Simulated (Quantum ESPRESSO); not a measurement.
# Al(100), 5 layers against a metal electrode, stepped through the charge of the slab, part 2 of 4

Wanted: a table for Al(100), 5 layers against a metal electrode against the charge of the slab, and what can be fitted to it.

Quantum ESPRESSO 7.5; plane-wave DFT, PBE, GBRV ultrasoft pseudopotentials.

So far. Step 2 (Relaxing cell and ions of the reference):  The last row is no step: it is a fresh SCF in the final cell with a new plane-wave basis, +0 meV from the row before.

**3. Relaxing the ions of the reference**

What the set-up leaves free in this member is relaxed.

System of this step: Al(100), 5 layers. The cell holds 5 atoms: 5 Al. Cell: a = 2.856 Å, b = 2.856 Å, c = 23.040 Å, α = 90.0°, β = 90.0°, γ = 90.0°. It derives from Al. Vacuum lies along c.

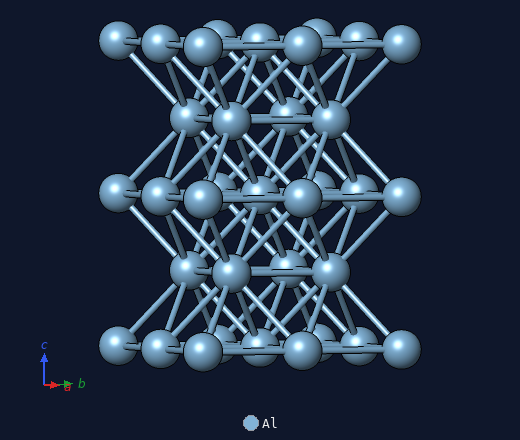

The cell of this step (aluminium light blue). 2×2×1 cells are drawn. Some periodic images of atoms are drawn too.

ref.relax.in reads:

```
&control
  prefix = 'ref.relax'
  outdir = './out'
  pseudo_dir = './pseudo'
  nstep = 40
  forc_conv_thr = 0.001
  calculation = 'relax'
/
&system
  ibrav = 0
  nat = 5
  ntyp = 1
  ecutwfc = 40
  ecutrho = 200
  occupations = 'smearing'
  smearing = 'mv'
  degauss = 0.02
/
&electrons
  conv_thr = 1e-08
  mixing_beta = 0.4
  electron_maxstep = 120
  mixing_mode = 'local-TF'
/
&ions
/
ATOMIC_SPECIES
  Al  26.9815  al_pbe_v1.uspp.F.UPF
CELL_PARAMETERS angstrom
  2.85639309470453 0.00000000000000 0.00000000000000
  0.00000000000000 2.85639309470453 0.00000000000000
  0.00000000000000 0.00000000000000 23.04039546355555
ATOMIC_POSITIONS crystal
  Al  0.000000000000 0.000000000000 0.324675324675
  Al  0.500000000000 0.500000000000 0.412337662338
  Al  0.000000000000 0.000000000000 0.500000000000 0 0 0
  Al  0.500000000000 0.500000000000 0.587662337662
  Al  0.000000000000 0.000000000000 0.675324675325
K_POINTS automatic
  10 10 1 0 0 0
```

The run is started by

```bash
> OMP_NUM_THREADS=1 mpirun -n 2 pw.x -nk 2 -in ref.relax.in > ref.relax.out
```

What it wrote:

```text
[banner, memory and clock lines left out]
Program PWSCF v.7.5 starts

          URL

     Message from routine setup:
     using ibrav=0 with symmetry is DISCOURAGED, use correct ibrav instead

     G-vector sticks info

     bravais-lattice index     =            0
     lattice parameter (alat)  =       5.3978  a.u.
     unit-cell volume          =    1268.5935 (a.u.)^3
     number of atoms/cell      =            5
     number of atomic types    =            1
     number of electrons       =        15.00
     number of Kohn-Sham states=           12
     kinetic-energy cutoff     =      40.0000  Ry
     charge density cutoff     =     200.0000  Ry
     scf convergence threshold =      1.0E-08
     mixing beta               =       0.4000
     number of iterations used =            8  local-TF  mixing
     energy convergence thresh.=      1.0E-04
     force convergence thresh. =      1.0E-03
     Exchange-correlation= SLA  PW   PBE  PBE
                           (   1   4   3   4   0   0   0)
     nstep                     =           40

     celldm(1)=   5.397801  celldm(2)=   0.000000  celldm(3)=   0.000000
     celldm(4)=   0.000000  celldm(5)=   0.000000  celldm(6)=   0.000000

     crystal axes: (cart. coord. in units of alat)
               a(1) = (   1.000000   0.000000   0.000000 )
               a(2) = (   0.000000   1.000000   0.000000 )
               a(3) = (   0.000000   0.000000   8.066255 )

     reciprocal axes: (cart. coord. in units 2 pi/alat)
               b(1) = (  1.000000  0.000000  0.000000 )
               b(2) = (  0.000000  1.000000  0.000000 )
               b(3) = (  0.000000  0.000000  0.123973 )

     PseudoPot. # 1 for Al read from file:
     ./pseudo/al_pbe_v1.uspp.F.UPF
     Pseudo is Ultrasoft + core correction, Zval =  3.0
     Generated by new atomic code, or converted to UPF format
     Using radial grid of  893 points,  3 beta functions with:
                l(1) =   0
                l(2) =   1
                l(3) =   2
     Q(r) pseudized with  8 coefficients,  rinner =    0.900   0.900   0.900
                                                       0.900   0.900

     atomic species   valence    mass     pseudopotential
     Al                3.00    26.98150     Al( 1.00)

     16 Sym. Ops., with inversion, found

   Cartesian axes

     site n.     atom                  positions (alat units)
         1        Al     tau(   1) = (   0.0000000   0.0000000   2.6189140  )
         2        Al     tau(   2) = (   0.5000000   0.5000000   3.3260208  )
         3        Al     tau(   3) = (   0.0000000   0.0000000   4.0331276  )
         4        Al     tau(   4) = (   0.5000000   0.5000000   4.7402343  )
         5        Al     tau(   5) = (   0.0000000   0.0000000   5.4473411  )

     number of k points=    21  Marzari-Vanderbilt smearing, width (Ry)=  0.0200
                       cart. coord. in units 2pi/alat
        k(    1) = (   0.0000000   0.0000000   0.0000000), wk =   0.0200000
        k(    2) = (   0.0000000   0.1000000   0.0000000), wk =   0.0800000
        k(    3) = (   0.0000000   0.2000000   0.0000000), wk =   0.0800000
        k(    4) = (   0.0000000   0.3000000   0.0000000), wk =   0.0800000
        k(    5) = (   0.0000000   0.4000000   0.0000000), wk =   0.0800000
        k(    6) = (   0.0000000  -0.5000000   0.0000000), wk =   0.0400000
        k(    7) = (   0.1000000   0.1000000   0.0000000), wk =   0.0800000
        k(    8) = (   0.1000000   0.2000000   0.0000000), wk =   0.1600000
        k(    9) = (   0.1000000   0.3000000   0.0000000), wk =   0.1600000
        k(   10) = (   0.1000000   0.4000000   0.0000000), wk =   0.1600000
        k(   11) = (   0.1000000  -0.5000000   0.0000000), wk =   0.0800000
        k(   12) = (   0.2000000   0.2000000   0.0000000), wk =   0.0800000
        k(   13) = (   0.2000000   0.3000000   0.0000000), wk =   0.1600000
        k(   14) = (   0.2000000   0.4000000   0.0000000), wk =   0.1600000
        k(   15) = (   0.2000000  -0.5000000   0.0000000), wk =   0.0800000
        k(   16) = (   0.3000000   0.3000000   0.0000000), wk =   0.0800000
        k(   17) = (   0.3000000   0.4000000   0.0000000), wk =   0.1600000
        k(   18) = (   0.3000000  -0.5000000   0.0000000), wk =   0.0800000
        k(   19) = (   0.4000000   0.4000000   0.0000000), wk =   0.0800000
        k(   20) = (   0.4000000  -0.5000000   0.0000000), wk =   0.0800000
        k(   21) = (  -0.5000000  -0.5000000   0.0000000), wk =   0.0200000

     Dense  grid:    60507 G-vectors     FFT dimensions: (  25,  25, 200)

     Smooth grid:    43387 G-vectors     FFT dimensions: (  24,  24, 180)

     Initial potential from superposition of free atoms

     starting charge      14.9877, renormalised to      15.0000

     negative rho (up, down):  1.358E-04 0.000E+00
     Starting wfcs are   20 randomized atomic wfcs

     per-process dynamical memory:    46.2 Mb

     Self-consistent Calculation

     iteration #  1     ecut=    40.00 Ry     beta= 0.40
     Davidson diagonalization with overlap
     ethr =  1.00E-02,  avg # of iterations =  3.0

     negative rho (up, down):  2.303E-06 0.000E+00

     total energy              =     -33.48577747 Ry
     estimated scf accuracy    <       0.37231536 Ry

     iteration #  2     ecut=    40.00 Ry     beta= 0.40
     Davidson diagonalization with overlap
     ethr =  2.48E-03,  avg # of iterations =  1.0

     total energy              =     -33.45736971 Ry
     estimated scf accuracy    <       0.19199325 Ry

     iteration #  3     ecut=    40.00 Ry     beta= 0.40
     Davidson diagonalization with overlap
     ethr =  1.28E-03,  avg # of iterations =  1.4

     total energy              =     -33.46914776 Ry
     estimated scf accuracy    <       0.01002859 Ry

     iteration #  4     ecut=    40.00 Ry     beta= 0.40
     Davidson diagonalization with overlap
     ethr =  6.69E-05,  avg # of iterations =  5.4

     negative rho (up, down):  3.244E-04 0.000E+00

     total energy              =     -33.46766067 Ry
     estimated scf accuracy    <       0.00585262 Ry

     iteration #  5     ecut=    40.00 Ry     beta= 0.40
     Davidson diagonalization with overlap
     ethr =  3.90E-05,  avg # of iterations =  3.0

     negative rho (up, down):  2.897E-04 0.000E+00

     total energy              =     -33.46831294 Ry
     estimated scf accuracy    <       0.00722219 Ry

     iteration #  6     ecut=    40.00 Ry     beta= 0.40
     Davidson diagonalization with overlap
     ethr =  3.90E-05,  avg # of iterations =  1.3

     negative rho (up, down):  3.374E-05 0.000E+00

[...]
total energy              =     -33.46966594 Ry
     estimated scf accuracy    <       0.00000066 Ry

     iteration #  4     ecut=    40.00 Ry     beta= 0.40
     Davidson diagonalization with overlap
     ethr =  4.41E-09,  avg # of iterations =  1.4

     negative rho (up, down):  1.682E-04 0.000E+00

     total energy              =     -33.46966602 Ry
     estimated scf accuracy    <       0.00000003 Ry

     iteration #  5     ecut=    40.00 Ry     beta= 0.40
     Davidson diagonalization with overlap
     ethr =  1.99E-10,  avg # of iterations =  3.0

     negative rho (up, down):  1.684E-04 0.000E+00

     total energy              =     -33.46966601 Ry
     estimated scf accuracy    <       0.00000017 Ry

     iteration #  6     ecut=    40.00 Ry     beta= 0.40
     Davidson diagonalization with overlap
     ethr =  1.99E-10,  avg # of iterations =  2.0

     negative rho (up, down):  1.687E-04 0.000E+00

     total energy              =     -33.46966601 Ry
     estimated scf accuracy    <          1.1E-09 Ry

     iteration #  7     ecut=    40.00 Ry     beta= 0.40
     Davidson diagonalization with overlap
     ethr =  7.14E-12,  avg # of iterations =  2.5

     negative rho (up, down):  1.686E-04 0.000E+00

     total energy              =     -33.46966601 Ry
     estimated scf accuracy    <          1.3E-10 Ry

     iteration #  8     ecut=    40.00 Ry     beta= 0.40
     Davidson diagonalization with overlap
     ethr =  8.70E-13,  avg # of iterations =  2.3

     negative rho (up, down):  1.681E-04 0.000E+00

     total energy              =     -33.46966601 Ry
     estimated scf accuracy    <          5.7E-10 Ry

     iteration #  9     ecut=    40.00 Ry     beta= 0.40
     Davidson diagonalization with overlap
     ethr =  8.70E-13,  avg # of iterations =  1.6

     negative rho (up, down):  1.679E-04 0.000E+00

     total energy              =     -33.46966601 Ry
     estimated scf accuracy    <          1.4E-10 Ry

     iteration # 10     ecut=    40.00 Ry     beta= 0.40
     Davidson diagonalization with overlap
     ethr =  8.70E-13,  avg # of iterations =  1.7

     negative rho (up, down):  1.676E-04 0.000E+00

     End of self-consistent calculation

          k = 0.0000 0.0000 0.0000 (  5471 PWs)   bands (ev):

    -9.5608  -8.6827  -7.2599  -5.3352  -2.9673  -1.1038   1.8699   4.0633
     4.9968   6.1301   6.2158   7.1645

          k = 0.0000 0.1000 0.0000 (  5467 PWs)   bands (ev):

    -9.3796  -8.5024  -7.0808  -5.1578  -2.7911  -0.9339   2.0365   4.2270
     4.3692   5.1729   5.1793   6.3149

          k = 0.0000 0.2000 0.0000 (  5439 PWs)   bands (ev):

    -8.8371  -7.9624  -6.5448  -4.6269  -2.2649  -0.4261   1.5868   2.4251
     2.5778   3.7849   4.7640   5.6069

          k = 0.0000 0.3000 0.0000 (  5441 PWs)   bands (ev):

    -7.9368  -7.0663  -5.6556  -3.7468  -1.4048  -0.9111  -0.0950   0.4235
     1.2723   3.1399   3.4143   5.4841

          k = 0.0000 0.4000 0.0000 (  5413 PWs)   bands (ev):

    -6.6847  -5.8206  -4.4205  -3.1608  -2.5264  -2.3132  -0.9629  -0.1628
     0.8607   1.6849   3.2358   4.7125

          k = 0.0000-0.5000 0.0000 (  5430 PWs)   bands (ev):

    -5.1079  -5.0716  -4.2960  -4.1673  -2.8587  -2.8296  -1.1106  -0.8190
     1.0476   1.7383   2.7860   3.6129

          k = 0.1000 0.1000 0.0000 (  5455 PWs)   bands (ev):

    -9.1986  -8.3222  -6.9019  -4.9806  -2.6152  -0.7640   2.2040   4.0247
     4.3981   4.8259   5.3355   5.4424

          k = 0.1000 0.2000 0.0000 (  5460 PWs)   bands (ev):

    -8.6567  -7.7828  -6.3665  -4.4504  -2.0898  -0.2563   1.7151   2.5469
     2.7333   3.8978   4.9169   5.4118

          k = 0.1000 0.3000 0.0000 (  5435 PWs)   bands (ev):

    -7.7574  -6.8878  -5.4784  -3.5714  -1.2315  -0.7491   0.0657   0.5921
     1.4297   3.2932   3.5730   5.6183

          k = 0.1000 0.4000 0.0000 (  5406 PWs)   bands (ev):

    -6.5069  -5.6436  -4.2449  -2.9897  -2.3530  -2.1427  -0.7940   0.0077
     1.0278   1.8516   3.3955   4.8655

          k = 0.1000-0.5000 0.0000 (  5404 PWs)   bands (ev):

    -4.9325  -4.8962  -4.1221  -3.9923  -2.6820  -2.6603  -0.9379  -0.6499
     1.2169   1.9027   2.9540   3.7780

          k = 0.2000 0.2000 0.0000 (  5460 PWs)   bands (ev):

    -8.1166  -7.2452  -5.8330  -3.9221  -1.5669   0.2510   1.6776   2.4840
     2.9102   3.4836   3.7992   3.9409

          k = 0.2000 0.3000 0.0000 (  5427 PWs)   bands (ev):

    -7.2205  -6.3535  -4.9481  -3.0466  -0.7142  -0.2905   0.5201   1.0950
     1.8715   3.3522   3.7185   4.2259

          k = 0.2000 0.4000 0.0000 (  5394 PWs)   bands (ev):

    -5.9751  -5.1145  -3.7201  -2.4818  -1.8352  -1.6368  -0.2934   0.5155
     1.5233   2.3470   3.8629   4.4885

          k = 0.2000-0.5000 0.0000 (  5388 PWs)   bands (ev):

    -4.4087  -4.3726  -3.6025  -3.4704  -2.1559  -2.1541  -0.4223  -0.1459
     1.7214   2.3879   3.4566   4.2651

          k = 0.3000 0.3000 0.0000 (  5428 PWs)   bands (ev):

    -6.3303  -5.4677  -4.0694  -2.1775  -0.0026   0.1412   0.8071   1.4406
     1.8959   2.1286   2.3162   3.6295

          k = 0.3000 0.4000 0.0000 (  5391 PWs)   bands (ev):

    -5.0943  -4.2386  -2.8518  -1.6705  -0.9806  -0.8305   0.5019   1.3315
     2.0742   2.3141   2.8603   3.1829

          k = 0.3000-0.5000 0.0000 (  5386 PWs)   bands (ev):

    -3.5452  -3.5104  -2.7447  -2.6140  -1.3185  -1.2945   0.4263   0.6789
     2.5415   3.1402   3.5000   3.5716

          k = 0.4000 0.4000 0.0000 (  5400 PWs)   bands (ev):

    -3.8767  -3.0287  -1.6540  -1.0119  -0.2004   0.2037   0.3772   1.1243
     1.2496   2.3670   2.7414   2.9444

          k = 0.4000-0.5000 0.0000 (  5370 PWs)   bands (ev):

    -2.3755  -2.3471  -1.5789  -1.4704  -0.1888  -0.1487   1.3310   1.3997
     1.5659   1.7653   2.0939   2.3478

          k =-0.5000-0.5000 0.0000 (  5384 PWs)   bands (ev):

    -1.3486  -1.3486  -0.5365  -0.5365  -0.0255   0.0669   0.7070   0.7892
     0.7892   1.0891   2.1884   2.3836

     the Fermi energy is     1.2197 ev

!    total energy              =     -33.46966601 Ry
     estimated scf accuracy    <          2.9E-12 Ry
     smearing contrib. (-TS)   =      -0.00130016 Ry
     internal energy E=F+TS    =     -33.46836585 Ry

     The total energy is F=E-TS. E is the sum of the following terms:
     one-electron contribution =    -197.29783059 Ry
     hartree contribution      =     102.40820432 Ry
     xc contribution           =     -21.19317352 Ry
     ewald contribution        =      82.61443393 Ry

     convergence has been achieved in  10 iterations

     negative rho (up, down):  1.676E-04 0.000E+00

     Forces acting on atoms (cartesian axes, Ry/au):

     atom    1 type  1   force =     0.00000000    0.00000000    0.00028757
     atom    2 type  1   force =     0.00000000    0.00000000   -0.00041010
     atom    3 type  1   force =     0.00000000    0.00000000    0.00000000
     atom    4 type  1   force =     0.00000000    0.00000000    0.00041010
     atom    5 type  1   force =     0.00000000    0.00000000   -0.00028757

     Total force =     0.000708     Total SCF correction =     0.000001
     Energy error            =      6.7E-06 Ry
     Gradient error          =      4.1E-04 Ry/Bohr

     bfgs converged in  10 scf cycles and   9 bfgs steps
     (criteria: energy <  1.0E-04 Ry, force <  1.0E-03 Ry/Bohr)

     End of BFGS Geometry Optimization

     Final energy             =     -33.4696660133 Ry

     File ./out/ref.relax.bfgs deleted, as requested
Begin final coordinates

ATOMIC_POSITIONS (crystal)
Al               0.0000000000        0.0000000000        0.3195160539
Al               0.5000000000        0.5000000000        0.4090342451
Al               0.0000000000        0.0000000000        0.5000000000    0   0   0
Al               0.5000000000        0.5000000000        0.5909657549
Al               0.0000000000        0.0000000000        0.6804839461
End final coordinates

     XML data file, charge density, pseudopotentials, collected wavefunctions

                                        0.00s GPU  (    3065 calls)
```

Wall time 3.7 min (2 MPI ranks of Arm Neoverse N1, shared host); peak memory 0.23 GiB; 7.5 min of CPU time.

Relaxation path:

```tsv
step	energy less that of the first step (eV)	largest force (eV/Å)
1	0.0000	0.1497
2	-0.0012	0.1449
3	-0.0025	0.1395
4	-0.0044	0.1318
5	-0.0071	0.1208
6	-0.0108	0.1051
7	-0.0156	0.0828
8	-0.0209	0.0503
9	-0.0245	0.0180
10	-0.0246	0.0105
```

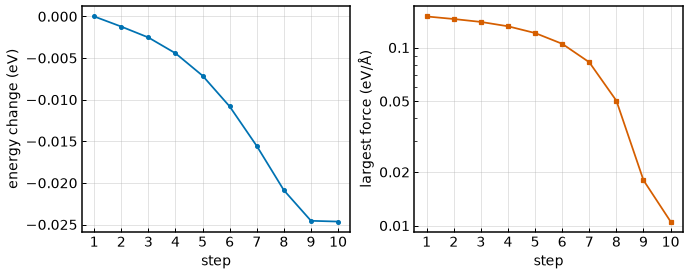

Energy and largest force along the relaxation.

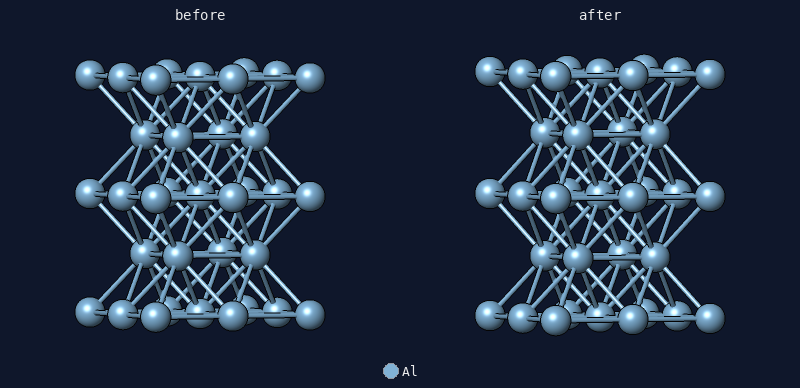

Before and after, at one scale.

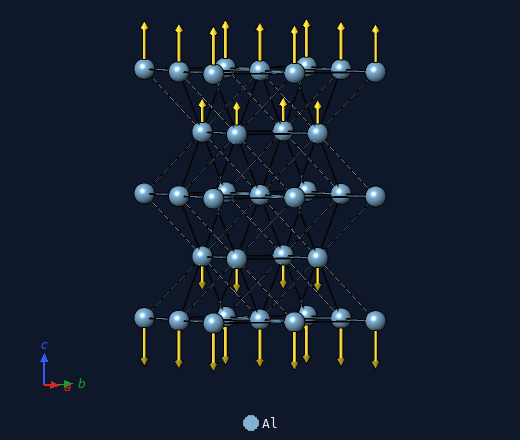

Displacements in the relaxation, exaggerated; the longest in the cell stands for 0.12 Å. 2×2×1 cells are drawn. Some periodic images of atoms are drawn too.

The atoms that moved most (Å):

```tsv
atom	dx	dy	dz	length
Al1	0.000	0.000	-0.119	0.119
Al5	0.000	0.000	0.119	0.119
Al4	0.000	0.000	0.076	0.076
Al2	0.000	0.000	-0.076	0.076
```

The relaxation lowers the energy by 5 meV an atom. On the free atoms the largest force ends at 0.011 eV/Å.

This step gave:

```
free energy  : -455.3780 eV
Fermi energy : 1.220 eV
```

[end of part 2 of 4]

[Logs are printed without paths, hosts, clocks, repeated set-up lines and the standing remarks that a program may print on its own settings, such as how far it seeks lower states.]

[Hosts, paths, dates, database ids (printed as entryN), source tags and the programs' standing remarks are cut or masked in the printed files.]

[Maps of the electrostatic potential energy from the unnamed code leave out the sawtooth potential of an applied field or a dipole correction, so their vacuum need not be flat; planar profiles and work functions include it.]
